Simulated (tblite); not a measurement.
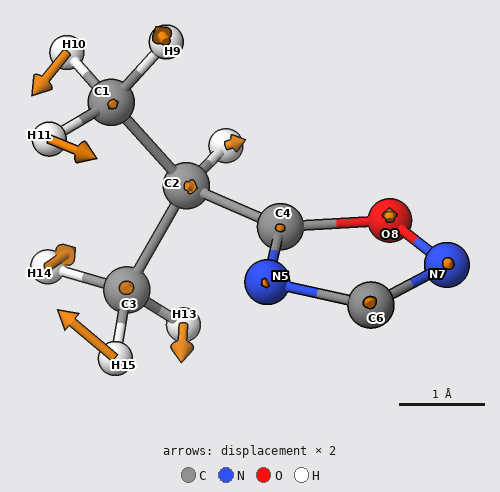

A relaxation of C5H7N2O (multiplicity 2). The starting structure is drawn; orange arrows show the displacements, magnified 2 times. The two geometries are superimposed by the best rigid fit.

Style: ball-and-stick. Shown at a tilt.

All numbers below come from tblite 0.8.0, GFN2-xTB geometry optimisation, gas phase. 

Question: Which element moves most?

Answer: Hydrogen: up to 0.45 Å, against 0.09 Å for oxygen.

Question: Describe the change and its energy.

Answer: Over 55 geometry steps the energy falls by 69.8 kJ/mol. An H atom moves most after the best rigid fit: 0.45 Å. By element the largest moves are H 0.45 Å, O 0.09 Å, C 0.09 Å, N 0.07 Å. Among the contacts that change: N–O 1.272 → 1.391 Å, C–N 1.343 → 1.286 Å, C–C 1.484 → 1.529 Å, C–N 1.343 → 1.307 Å. Among the angles between lasting bonds that change: C–C–O 129.8° → 120.6°, N–C–N 108.2° → 116.5°, C–O–N 113.3° → 106.4°. Cost: 0.24 s on 1 thread of Arm Neoverse V2 (shared host).
